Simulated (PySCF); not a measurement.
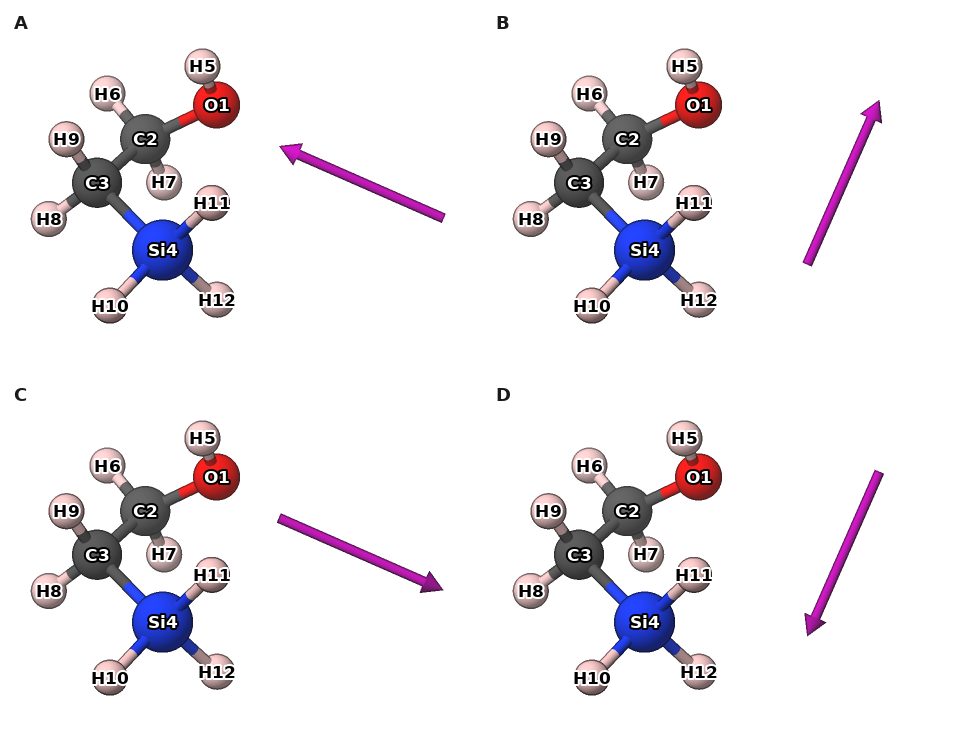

The same molecule four times, each with an arrow. Computed geometry: PBE0-D3(BJ)/def2-SVP optimisation. No frequency run is at hand to confirm it as a minimum. Level of theory: BHandHLYP/def2-SVPD, gas phase (PySCF 2.14.0).

### Which arrow points along the dipole moment, from the negative to the positive end?

A. The dipole moment is 2.00 D; it points from the side of H12 to the side of H9 (the outermost atoms at the two ends).

The TDDFT BHandHLYP/def2-SVPD run behind this (12 atoms in its input) took 80 s on one thread (processor not recorded).
